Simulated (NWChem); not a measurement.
## Single-point calculation of AlCl

The run: single-point calculation of AlCl (aluminium monochloride), multiplicity 3. Method and program: M06-L/aug-cc-pVTZ, UKS (NWChem 7.3.0).

The run did not end well. The geometry is that of the parent species in another charge or spin state.

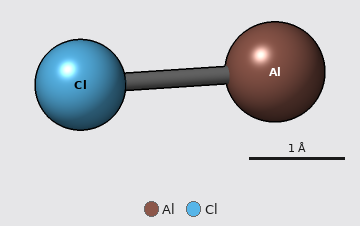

The input geometry (ball-and-stick view, seen at a tilt). Sticks mark near contacts. Bond lengths as drawn: Al–Cl 2.13 Å.

## Input file
```
start input
memory stack 880 mb heap 220 mb global 1100 mb

geometry noautosym nocenter noautoz
Al       0.000000       0.000000       0.000000
Cl       0.000000       0.000000       2.130113
end

basis spherical bse
* library aug-cc-pVTZ
end

dft
xc m06-l
mult 3
grid fine
convergence energy 1e-08
iterations 100
mulliken
end

task dft
```

Run on 1 thread of Intel Xeon @ 2.50GHz (Skylake/Cascade Lake), 16 GiB of memory available, shared host.

Launch command:
```bash
nwchem input.nw > input.out
```

## Log
```
Northwest Computational Chemistry Package (NWChem) 7.3.0
             --------------------------------------------------------

           Job information
           ---------------

    nwchem branch   = 7.3.0
    use scalapack   = T
    input           = input.nw
    prefix          = input.
    data base       = ./input.db
    status          = startup
    nproc           =        1

           Memory information
           ------------------

    heap     =     28835836 doubles =      220.0 Mbytes
    stack    =    115343361 doubles =      880.0 Mbytes
    global   =    144179200 doubles =     1100.0 Mbytes (distinct from heap & stack)
    total    =    288358397 doubles =     2200.0 Mbytes
    verify   = yes
    hardfail = no

           Directory information
           ---------------------

  0 permanent = .
  0 scratch   = .

                                NWChem Input Module
                                -------------------

 Scaling coordinates for geometry "geometry" by  1.889725989
 (inverse scale =  0.529177249)

                             Geometry "geometry" -> ""
                             -------------------------

 Output coordinates in angstroms (scale by  1.889725989 to convert to a.u.)

  No.       Tag          Charge          X              Y              Z
 ---- ---------------- ---------- -------------- -------------- --------------
    1 Al                  13.0000     0.00000000     0.00000000     0.00000000
    2 Cl                  17.0000     0.00000000     0.00000000     2.13011300

      Atomic Mass
      -----------

      Al                26.981540
      Cl                34.968850

 Effective nuclear repulsion energy (a.u.)      54.9023324251

            Nuclear Dipole moment (a.u.)
            ----------------------------
        X                 Y               Z
 ---------------- ---------------- ----------------
     0.0000000000     0.0000000000    68.4306082101

            XYZ format geometry
            -------------------
     2
 geometry
 Al                    0.00000000     0.00000000     0.00000000
 Cl                    0.00000000     0.00000000     2.13011300

 ==============================================================================
                                internuclear distances
 ------------------------------------------------------------------------------
       center one      |      center two      | atomic units |  angstroms
 ------------------------------------------------------------------------------
    2 Cl               |   1 Al               |     4.02533  |     2.13011
 ------------------------------------------------------------------------------
                         number of included internuclear distances:          1
 ==============================================================================

 Summary of "ao basis" -> "" (spherical)
 ------------------------------------------------------------------------------
       Tag                 Description            Shells   Functions and Types
 ---------------- ------------------------------  ------  ---------------------
 *                        aug-cc-pVTZ                 on all atoms

                                 NWChem DFT Module
                                 -----------------

                      Basis "ao basis" -> "ao basis" (spherical)
                      -----
  [basis functions not shown]

 Summary of "ao basis" -> "ao basis" (spherical)
 ------------------------------------------------------------------------------
       Tag                 Description            Shells   Functions and Types
 ---------------- ------------------------------  ------  ---------------------
 Al                       aug-cc-pVTZ               16       50   6s5p3d2f
 Cl                       aug-cc-pVTZ               16       50   6s5p3d2f

 Summary of "ao basis" -> "ao basis" (spherical)
 ------------------------------------------------------------------------------
       Tag                 Description            Shells   Functions and Types
 ---------------- ------------------------------  ------  ---------------------
 Al                       aug-cc-pVTZ               16       50   6s5p3d2f
 Cl                       aug-cc-pVTZ               16       50   6s5p3d2f

  Caching 1-el integrals
  itol2e modified to match energy
  convergence criterion.
  tol_rho modified to match energy
  convergence criterion.

            General Information
            -------------------
          SCF calculation type: DFT
          Wavefunction type:  spin polarized.
          No. of atoms     :     2
          No. of electrons :    30
           Alpha electrons :    16
            Beta electrons :    14
          Charge           :     0
          Spin multiplicity:     3
          Use of symmetry is: off; symmetry adaption is: off
          Maximum number of iterations: 100
          AO basis - number of functions:   100
                     number of shells:    32
          Convergence on energy requested:  1.00D-08
          Convergence on density requested:  1.00D-05
          Convergence on gradient requested:  5.00D-04

              XC Information
              --------------
                        M06-L Method XC Functional
                         M06-L Exchange Functional  1.000
                       M06-L Correlation Potential  1.000

             Grid Information
             ----------------
          Grid used for XC integration:  fine
          Radial quadrature: Mura-Knowles
          Angular quadrature: Lebedev.
          Tag              B.-S. Rad. Rad. Pts. Rad. Cut. Ang. Pts.
          ---              ---------- --------- --------- ---------
          Al                  1.25      123          14.0       770
          Cl                  1.00      123          14.0       770
          Grid pruning is: on
          Number of quadrature shells:   246
          Spatial weights used:  Erf1

          Convergence Information
          -----------------------
          Convergence aids based upon iterative change in
          total energy or number of iterations.
          Levelshifting, if invoked, occurs when the
          HOMO/LUMO gap drops below (HL_TOL):  1.00D-02
          DIIS, if invoked, will attempt to extrapolate
          using up to (NFOCK): 10 stored Fock matrices.

                    Damping( 0%)  Levelshifting(0.5)       DIIS
                  --------------- ------------------- ---------------
          dE  on:    start            ASAP                start
          dE off:    2 iters        100 iters           100 iters

      Screening Tolerance Information
      -------------------------------
          Density screening/tol_rho:  1.00D-11
          AO Gaussian exp screening on grid/accAOfunc:  18
          CD Gaussian exp screening on grid/accCDfunc:  20
          XC Gaussian exp screening on grid/accXCfunc:  20
          Schwarz screening/accCoul:  1.00D-09

      Superposition of Atomic Density Guess
      -------------------------------------

 Sum of atomic energies:        -701.36619966

      Non-variational initial energy
      ------------------------------

 Total energy =    -701.469685
 1-e energy   =   -1080.900484
 2-e energy   =     324.528467
 HOMO         =      -0.266617
 LUMO         =       0.000032

   Time after variat. SCF:      3.3

     ---------------------------------------------
      Total Density - Mulliken Population Analysis
     ---------------------------------------------

    Atom       Charge   Shell Charges
 -----------   ------   -------------------------------------------------------
    1 Al  13    12.75   2.00  1.95  0.14  0.76  0.46  0.01  5.23  0.78  0.44  0.52  0.38  0.05  0.01 -0.00  0.02 -0.02
    2 Cl  17    17.25   2.00  1.88  0.20  1.20  0.66 -0.03  5.82  1.10  3.01  1.45 -0.06  0.00  0.01  0.01  0.00  0.00

     --------------------------------------------
      Spin Density - Mulliken Population Analysis
     --------------------------------------------

    Atom       Charge   Shell Charges
 -----------   ------   -------------------------------------------------------
    1 Al  13     1.86   0.00 -0.00  0.04  0.33  0.29  0.01  0.00  0.00  0.30  0.49  0.38  0.01  0.00 -0.00  0.00 -0.00
    2 Cl  17     0.14   0.00 -0.00  0.00  0.01 -0.00  0.01 -0.00  0.05  0.14  0.01 -0.08  0.00  0.01  0.01  0.00  0.00
   Time prior to 1st pass:      3.3

 Grid_pts file          = ./input.gridpts.0
 Record size in doubles =  12289        No. of grid_pts per rec  =   3070
 Max. records in memory =     69        Max. recs in file   = *********

           Memory utilization after 1st SCF pass:
           Heap Space remaining (MW):        0.00                 250
          Stack Space remaining (MW):      115.34           115342428

   convergence    iter        energy       DeltaE   RMS-Dens  Diis-err    time
 ---------------- ----- ----------------- --------- --------- ---------  ------
 d= 0,ls=0.0,diis     1   -702.5353530738 -7.57D+02  7.46D-03  7.81D-02     9.4
                                                     6.68D-01  1.25D-01
 d= 0,ls=0.5,diis     2   -697.2252734730  5.31D+00  3.06D-03  2.55D+00    15.5
                                                     3.07D-02  8.67D-01
 d= 0,ls=0.5,diis     3   -697.5161647388 -2.91D-01  3.75D-03  2.05D+00    21.6
                                                     2.26D-02  8.60D-01
 d= 0,ls=0.5,diis     4   -697.7066741881 -1.91D-01  1.11D-03  1.78D+00    27.7
                                                     2.81D-03  8.84D-01
 d= 0,ls=0.5,diis     5   -697.8000616612 -9.34D-02  4.16D-04  1.65D+00    34.0
                                                     1.38D-03  8.68D-01
 d= 0,ls=0.5,diis     6   -697.8514156940 -5.14D-02  4.98D-04  1.59D+00    40.1
                                                     1.09D-03  8.62D-01
  Resetting Diis
 d= 0,ls=0.5,diis     7   -697.8812575178 -2.98D-02  1.05D-03  1.55D+00    46.2
                                                     1.39D-03  8.59D-01
 d= 0,ls=0.5,diis     8   -697.7775330634  1.04D-01  1.28D-02  1.46D+00    52.5
                                                     5.42D-01  8.29D-01
 d= 0,ls=0.5,diis     9   -697.8999145697 -1.22D-01  2.93D-03  1.57D+00    58.7
                                                     4.75D-02  5.21D+00
 d= 0,ls=0.5,diis    10   -698.5665964428 -6.67D-01  2.24D-03  1.30D+00    65.0
                                                     2.01D-02  4.13D+00
 d= 0,ls=0.5,diis    11   -698.9554648280 -3.89D-01  8.43D-04  1.02D+00    71.1
                                                     1.00D-02  3.80D+00
 d= 0,ls=0.5,diis    12   -699.1962502202 -2.41D-01  6.36D-04  9.24D-01    77.2
                                                     1.10D-02  3.52D+00
 d= 0,ls=0.5,diis    13   -699.3511536666 -1.55D-01  5.06D-04  9.05D-01    83.2
                                                     1.95D-03  3.45D+00
 d= 0,ls=0.5,diis    14   -699.4197959195 -6.86D-02  3.35D-04  8.81D-01    89.3
                                                     3.70D-03  3.44D+00
 d= 0,ls=0.5,diis    15   -699.4892037576 -6.94D-02  3.88D-04  8.48D-01    95.6
                                                     6.39D-03  3.39D+00
 d= 0,ls=0.5,diis    16   -699.5827004397 -9.35D-02  3.46D-04  8.14D-01   101.8
                                                     4.30D-03  3.34D+00
 d= 0,ls=0.5,diis    17   -699.6662452451 -8.35D-02  2.60D-04  7.87D-01   108.4
                                                     1.89D-03  3.29D+00
 d= 0,ls=0.5,diis    18   -699.7187767161 -5.25D-02  6.66D-03  7.68D-01   116.7
                                                     1.94D-01  3.25D+00
 d= 0,ls=0.5,diis    19   -700.4985097086 -7.80D-01  3.70D-03  3.23D-01   123.6
                                                     2.70D-02  2.91D+00
 d= 0,ls=0.5,diis    20   -701.1788486844 -6.80D-01  2.22D-03  1.25D-01   129.8
                                                     1.81D-02  2.26D+00
 d= 0,ls=0.5,diis    21   -701.7429650215 -5.64D-01  1.64D-03  7.15D-02   136.0
                                                     2.46D-02  1.60D+00
 d= 0,ls=0.5,diis    22   -702.2998908901 -5.57D-01  2.00D-03  4.57D-02   142.1
                                                     5.70D-03  4.53D-01
 d= 0,ls=0.5,diis    23   -702.4832926770 -1.83D-01  1.66D-03  1.64D-02   148.4
                                                     3.23D-03  1.40D-01
 d= 0,ls=0.5,diis    24   -702.5457337594 -6.24D-02  9.47D-04  2.91D-03   154.8
                                                     1.83D-03  4.70D-02
 d= 0,ls=0.5,diis    25   -702.5647300654 -1.90D-02  4.83D-04  8.65D-04   160.9
                                                     6.62D-04  2.89D-02
 d= 0,ls=0.5,diis    26   -702.5677739640 -3.04D-03  2.52D-04  1.03D-03   166.9
                                                     3.82D-04  3.00D-02
 d= 0,ls=0.5,diis    27   -702.5697850285 -2.01D-03  2.07D-04  1.07D-03   173.1
                                                     3.89D-04  2.80D-02
 d= 0,ls=0.5,diis    28   -702.5724051887 -2.62D-03  1.61D-04  9.53D-04   179.2
                                                     5.63D-04  2.37D-02
 d= 0,ls=0.5,diis    29   -702.5746732986 -2.27D-03  1.41D-04  1.13D-03   185.3
                                                     7.25D-04  1.98D-02
 d= 0,ls=0.5,diis    30   -702.5803061257 -5.63D-03  1.44D-04  5.14D-04   191.6
                                                     5.86D-04  8.17D-03
 d= 0,ls=0.5,diis    31   -702.5840719213 -3.77D-03  7.66D-05  1.45D-04   197.9
                                                     4.53D-04  1.50D-03
 d= 0,ls=0.5,diis    32   -702.5851511962 -1.08D-03  6.93D-05  1.38D-05   204.0
                                                     3.63D-04  3.48D-04
 d= 0,ls=0.5,diis    33   -702.5854916264 -3.40D-04  7.73D-05  1.03D-05   211.1
                                                     2.51D-04  1.46D-04
 d= 0,ls=0.5,diis    34   -702.5856501237 -1.58D-04  5.15D-05  5.63D-06   217.6
                                                     1.40D-04  7.69D-05
 d= 0,ls=0.5,diis    35   -702.5857303402 -8.02D-05  3.99D-05  3.35D-06   223.9
                                                     1.04D-04  3.76D-05
 d= 0,ls=0.5,diis    36   -702.5857664447 -3.61D-05  2.38D-05  2.66D-06   229.9
                                                     5.25D-05  2.49D-05
 d= 0,ls=0.5,diis    37   -702.5857865111 -2.01D-05  1.60D-05  1.96D-06   236.0
                                                     4.90D-05  1.34D-05
 d= 0,ls=0.5,diis    38   -702.5857962855 -9.77D-06  1.04D-05  9.66D-07   242.3
                                                     3.21D-05  8.37D-06
 d= 0,ls=0.5,diis    39   -702.5858017673 -5.48D-06  7.04D-06  4.85D-07   248.8
                                                     2.54D-05  4.96D-06
 d= 0,ls=0.5,diis    40   -702.5858047410 -2.97D-06  5.00D-06  2.68D-07   255.2
                                                     1.91D-05  3.05D-06
 d= 0,ls=0.5,diis    41   -702.5858063865 -1.65D-06  3.62D-06  1.39D-07   261.4
                                                     1.38D-05  1.77D-06
 d= 0,ls=0.5,diis    42   -702.5858072732 -8.87D-07  2.41D-06  7.60D-08   267.6
                                                     9.09D-06  1.14D-06
 d= 0,ls=0.5,diis    43   -702.5858077905 -5.17D-07  1.72D-06  3.91D-08   274.2
                                                     7.37D-06  7.04D-07
 d= 0,ls=0.5,diis    44   -702.5858080996 -3.09D-07  1.20D-06  2.43D-08   280.4
                                                     6.40D-06  4.15D-07
 d= 0,ls=0.5,diis    45   -702.5858082755 -1.76D-07  8.91D-07  1.46D-08   286.6
                                                     5.07D-06  2.48D-07
 d= 0,ls=0.5,diis    46   -702.5858083720 -9.65D-08  6.70D-07  8.34D-09   294.5
                                                     3.57D-06  1.46D-07
 d= 0,ls=0.5,diis    47   -702.5858084290 -5.70D-08  4.92D-07  5.17D-09   301.3
                                                     2.63D-06  8.33D-08
 d= 0,ls=0.5,diis    48   -702.5858084613 -3.23D-08  3.61D-07  2.98D-09   308.5
                                                     2.07D-06  4.95D-08
```

## What the run reported

```csv
quantity,value
outcome,stopped at the time limit
basis functions,100
wall time,5.2 min
peak memory,0.12 GiB
```

## What went wrong

The run was cut off by its time limit, so the output is incomplete.
